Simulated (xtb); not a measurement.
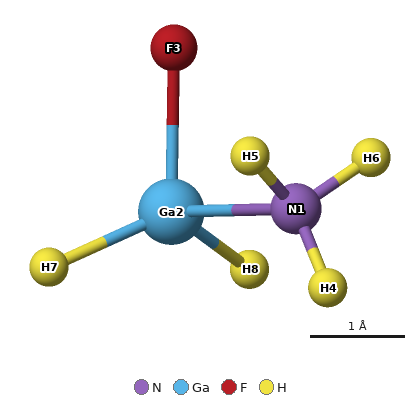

The starting structure (ball-and-stick view, seen at a tilt; atoms are numbered from 1 in the order of the input). Sticks mark near contacts. Bond lengths as drawn: F–Ga 1.75 Å, Ga–H 1.54 Å, Ga–N 2.18 Å and H–N 1.02 Å.

# GaNH5F: geometry relaxation (part 1 of 3)

The run: geometry relaxation of GaNH5F, SMILES [NH3+][GaH2-][F]. Method and program: GFN1-xTB (xtb 6.7.1).

The geometry comes from this level: GFN2-xTB.

**Input file (geom.xyz)**
```
8

N     -0.65965     0.73846    -0.35193
Ga     0.60830    -0.92555     0.25155
F      1.45616     0.17657     1.31952
H     -1.40833     0.64396    -1.03366
H     -0.00647     1.44976    -0.68201
H     -1.05670     1.08622     0.52144
H      1.40303    -1.28351    -1.01248
H     -0.33634    -1.88592     0.98755
```

**File .CHRG**
```
0
```

**File .UHF**
```
0
```

Run on 1 thread of Arm Neoverse V1, 24 GiB of memory available, shared host.

Run as:
```bash
xtb geom.xyz --ohess vtight --gfn 1 > geom.out 2> xtb.err
```

**The program's output**
```
* xtb version 6.7.1
   ID    Z sym.   atoms
    1    7 N      1
    2   31 Ga     2
    3    9 F      3
    4    1 H      4-8

           -------------------------------------------------
          |                Calculation Setup                |
           -------------------------------------------------

          program call               : xtb geom.xyz --ohess vtight --gfn 1
          coordinate file            : geom.xyz
          omp threads                :                     1

           -------------------------------------------------
          |                 G F N 1 - x T B                 |
           -------------------------------------------------

      * Hamiltonian:
        H0-scaling (s, p, d)           1.850000    2.250000    2.000000
        zeta-weighting                 0.000000
      * Dispersion:
        s8                             2.400000
        a1                             0.630000
        a2                             5.000000
        s9                             0.000000
      * Repulsion:
        kExp                           1.500000
        rExp                           1.000000
      * Coulomb:
        alpha                          2.000000
        third order                    atomic
        anisotropic                    false
      * Halogen bond correction:
        rad-scale                      1.300000
        damping                        0.440000

          ...................................................
          :                      SETUP                      :
          :.................................................:
          :  # basis functions                  28          :
          :  # atomic orbitals                  27          :
          :  # shells                           17          :
          :  # electrons                        20          :
          :  # halogen bonds                     0          :
          :  max. iterations                   250          :
          :  Hamiltonian                  GFN1-xTB          :
          :  restarted?                      false          :
          :  GBSA solvation                  false          :
          :  PC potential                    false          :
          :  electronic temp.          300.0000000     K    :
          :  accuracy                    1.0000000          :
          :  -> integral cutoff          0.2500000E+02      :
          :  -> integral neglect         0.1000000E-07      :
          :  -> SCF convergence          0.1000000E-05 Eh   :
          :  -> wf. convergence          0.2000000E-04 e    :
          :  Broyden damping             0.4000000          :
          :  net charge                          0          :
          :  unpaired electrons                  0          :
          ...................................................

 iter      E             dE          RMSdq      gap      omega  full diag
   1    -12.4813664 -0.124814E+02  0.492E+00    7.33       0.0  T
   2    -12.5165665 -0.352001E-01  0.286E+00    7.40       1.0  T
   3    -12.5180596 -0.149308E-02  0.866E-01    6.72       1.0  T
   4    -12.5182133 -0.153746E-03  0.752E-02    6.76       1.0  T
   5    -12.5182283 -0.149299E-04  0.125E-02    6.80       2.8  T
   6    -12.5182288 -0.531863E-06  0.296E-03    6.81      11.9  T
   7    -12.5182288 -0.213766E-07  0.413E-04    6.82      85.6  T
   8    -12.5182288 -0.183251E-09  0.114E-04    6.82     309.2  T
   9    -12.5182288 -0.112328E-09  0.354E-05    6.82     997.9  T

   *** convergence criteria satisfied after 9 iterations ***

         #    Occupation            Energy/Eh            Energy/eV
      -------------------------------------------------------------
         1        2.0000           -0.7999108             -21.7667
       ...           ...                  ...                  ...
         4        2.0000           -0.5860569             -15.9474
         5        2.0000           -0.5467913             -14.8789
         6        2.0000           -0.4853436             -13.2069
         7        2.0000           -0.4649447             -12.6518
         8        2.0000           -0.4524208             -12.3110
         9        2.0000           -0.4480201             -12.1912
        10        2.0000           -0.4264756             -11.6050 (HOMO)
        11                         -0.1759907              -4.7890 (LUMO)
        12                         -0.1339981              -3.6463
        13                         -0.1308383              -3.5603
        14                         -0.1066006              -2.9008
        15                         -0.0727321              -1.9791
       ...                                ...                  ...
        27                          0.9551176              25.9901
      -------------------------------------------------------------
                  HL-Gap            0.2504849 Eh            6.8160 eV
             Fermi-level           -0.3012332 Eh           -8.1970 eV

 SCC (total)                   0 d,  0 h,  0 min,  0.004 sec
 SCC setup                      ...        0 min,  0.000 sec (  1.630%)
 Dispersion                     ...        0 min,  0.000 sec (  0.670%)
 classical contributions        ...        0 min,  0.000 sec (  0.173%)
 integral evaluation            ...        0 min,  0.001 sec ( 23.066%)
 iterations                     ...        0 min,  0.001 sec ( 32.871%)
 molecular gradient             ...        0 min,  0.002 sec ( 38.886%)
 printout                       ...        0 min,  0.000 sec (  2.413%)

         :::::::::::::::::::::::::::::::::::::::::::::::::::::
         ::                     SUMMARY                     ::
         :::::::::::::::::::::::::::::::::::::::::::::::::::::
         :: total energy             -12.449954169469 Eh    ::
         :: gradient norm              0.017313881774 Eh/a0 ::
         :: HOMO-LUMO gap              6.816039846957 eV    ::
         ::.................................................::
         :: SCC energy               -12.518228809990 Eh    ::
         :: -> electrostatic           0.055306823504 Eh    ::
         :: repulsion energy           0.069892347202 Eh    ::
         :: dispersion energy         -0.001617706681 Eh    ::
         :: halogen bond corr.         0.000000000000 Eh    ::
         :: add. restraining           0.000000000000 Eh    ::
         :: total charge              -0.000000000000 e     ::
         :::::::::::::::::::::::::::::::::::::::::::::::::::::

      -----------------------------------------------------------
     |                   =====================                   |
     |                        A N C O P T                        |
     |                   =====================                   |
     |               Approximate Normal Coordinate               |
     |                Rational Function Optimizer                |
      -----------------------------------------------------------

          ...................................................
          :                      SETUP                      :
          :.................................................:
          :   optimization level         verytight          :
          :   max. optcycles                   200          :
          :   ANC micro-cycles                  20          :
          :   degrees of freedom                18          :
          :.................................................:
          :   RF solver                   davidson          :
          :   write xtbopt.log                true          :
          :   linear?                        false          :
          :   energy convergence         0.1000000E-06 Eh   :
          :   grad. convergence          0.2000000E-03 Eh/α :
          :   maximum RF displ.          1.0000000          :
          :   Hlow (freq-cutoff)         0.1000000E-01      :
          :   Hmax (freq-cutoff)         5.0000000          :
          :   S6 in model hess.         20.0000000          :
          ...................................................

generating ANC from exact Hessian ...
Using Lindh-Hessian (1995)
 Shifting diagonal of input Hessian by    7.5474328887330609E-003
 Lowest  eigenvalues of input Hessian
    0.000000    0.000000    0.000000    0.000000    0.000000    0.000000
    0.010000    0.010339    0.011580    0.015051    0.021253    0.024247
    0.033019    0.038273    0.089301    0.209274    0.212806    0.228053
 Highest eigenvalues
    0.277215    0.491214    0.861643    1.003164    1.320982    1.357397

........................................................................
.............................. CYCLE    1 ..............................
........................................................................

 iter      E             dE          RMSdq      gap      omega  full diag
   1    -12.5182288 -0.125182E+02  0.957E-07    6.82       0.0  T
   2    -12.5182288  0.124345E-13  0.329E-07    6.82  100000.0  T
   3    -12.5182288  0.159872E-13  0.928E-08    6.82  100000.0  T
     SCC iter.                  ...        0 min,  0.001 sec
     gradient                   ...        0 min,  0.002 sec
 * total energy  :   -12.4499542 Eh     change       -0.1033484E-10 Eh
   gradient norm :     0.0173141 Eh/α   predicted     0.0000000E+00 (-100.00%)
   displ. norm   :     0.1318940 α      lambda       -0.9116159E-03
   maximum displ.:     0.0880509 α      in ANC's #7, #3, #12, ...

........................................................................
.............................. CYCLE    2 ..............................
........................................................................

 iter      E             dE          RMSdq      gap      omega  full diag
   1    -12.5227526 -0.125228E+02  0.446E-02    6.83       0.0  T
   2    -12.5227584 -0.573017E-05  0.181E-02    6.84       2.0  T
   3    -12.5227587 -0.346853E-06  0.460E-03    6.85       7.7  T
   4    -12.5227587 -0.612384E-08  0.138E-03    6.85      25.6  T
   5    -12.5227587 -0.178439E-08  0.172E-04    6.85     205.8  T
   6    -12.5227587 -0.790852E-10  0.118E-05    6.85    3005.2  T
     SCC iter.                  ...        0 min,  0.001 sec
     gradient                   ...        0 min,  0.002 sec
 * total energy  :   -12.4504413 Eh     change       -0.4871106E-03 Eh
   gradient norm :     0.0045590 Eh/α   predicted    -0.4637362E-03 (  -4.80%)
   displ. norm   :     0.0776588 α      lambda       -0.1480224E-03
   maximum displ.:     0.0740569 α      in ANC's #4, #9, #7, ...

........................................................................
.............................. CYCLE    3 ..............................
........................................................................

 iter      E             dE          RMSdq      gap      omega  full diag
   1    -12.5246870 -0.125247E+02  0.125E-02    6.79       0.0  T
   2    -12.5246874 -0.368237E-06  0.709E-03    6.79       5.0  T
   3    -12.5246874 -0.416464E-07  0.178E-03    6.78      19.9  T
   4    -12.5246874 -0.261880E-08  0.301E-04    6.78     117.3  T
   5    -12.5246874 -0.295644E-09  0.667E-05    6.78     530.3  T
   6    -12.5246874 -0.865974E-11  0.440E-06    6.78    8038.4  T
     SCC iter.                  ...        0 min,  0.001 sec
     gradient                   ...        0 min,  0.002 sec
 * total energy  :   -12.4504974 Eh     change       -0.5612525E-04 Eh
   gradient norm :     0.0023578 Eh/α   predicted    -0.7445705E-04 (  32.66%)
   displ. norm   :     0.0426507 α      lambda       -0.3609203E-04
   maximum displ.:     0.0375618 α      in ANC's #3, #6, #4, ...

........................................................................
.............................. CYCLE    4 ..............................
........................................................................

 iter      E             dE          RMSdq      gap      omega  full diag
   1    -12.5244024 -0.125244E+02  0.521E-03    6.78       0.0  T
   2    -12.5244025 -0.123588E-06  0.216E-03    6.79      16.3  T
   3    -12.5244026 -0.587223E-08  0.684E-04    6.79      51.7  T
   4    -12.5244026 -0.150186E-09  0.154E-04    6.79     229.1  T
   5    -12.5244026 -0.355556E-10  0.373E-05    6.79     947.1  T
     SCC iter.                  ...        0 min,  0.001 sec
     gradient                   ...        0 min,  0.002 sec
 * total energy  :   -12.4505220 Eh     change       -0.2463746E-04 Eh
   gradient norm :     0.0011271 Eh/α   predicted    -0.1807996E-04 ( -26.62%)
   displ. norm   :     0.0707288 α      lambda       -0.2139868E-04
   maximum displ.:     0.0458107 α      in ANC's #6, #3, #4, ...

........................................................................
.............................. CYCLE    5 ..............................
........................................................................
```

Timing: the xtb run behind this (8 atoms in its input) took 0.22 s (wall time) on one thread of Arm Neoverse V1. The machine was shared, so the time is rough.
